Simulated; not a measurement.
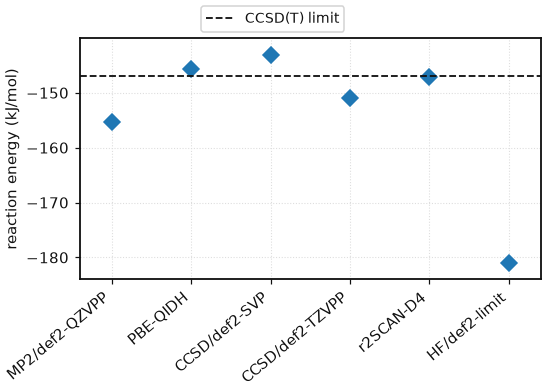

Electronic reaction energy of CH₆BFSi (B[SiH2]CF) + HF (F) → CH₄F₂Si (FC[SiH2]F) + BH₃ (B) (SMILES in brackets) at several levels (functionals in def2-TZVPP unless a basis is named), isolated molecules at PBE0-D4 triple-zeta geometries, minima by their frequencies, no zero-point or thermal terms. The line is frozen-core CCSD(T) at the basis limit (MP2 extrapolated from triple and quadruple zeta, plus CCSD(T) less MP2 in a smaller set). PBE-QIDH holds a correlation term that converges slowly with the basis, so part of the distance to the limit is basis error. No dispersion term is added to PBE-QIDH. The distance of MP2/def2-QZVPP, CCSD/def2-SVP and CCSD/def2-TZVPP to the limit includes basis error.

> What do zero-point energy and temperature add?

Zero-point change 0.9 kJ/mol; at 298.15 K and 1 bar the CCSD(T) limit plus thermal terms gives an enthalpy of reaction of −148.6 and a free energy of −144.3 kJ/mol (harmonic PBE0-D4 modes, ideal gas).

> Give the values.

| level | kJ/mol | less CCSD(T) limit |
| --- | --- | --- |
| MP2/def2-QZVPP | −155.3 | −8.2 |
| PBE-QIDH | −145.7 | 1.3 |
| CCSD/def2-SVP | −143.1 | 3.9 |
| CCSD/def2-TZVPP | −150.9 | −3.9 |
| r2SCAN-D4 | −147.2 | −0.2 |
| HF/def2-limit | −181.0 | −34.0 |
| CCSD(T) limit | −147.0 | 0.0 |

Note: one conformer of each flexible molecule.
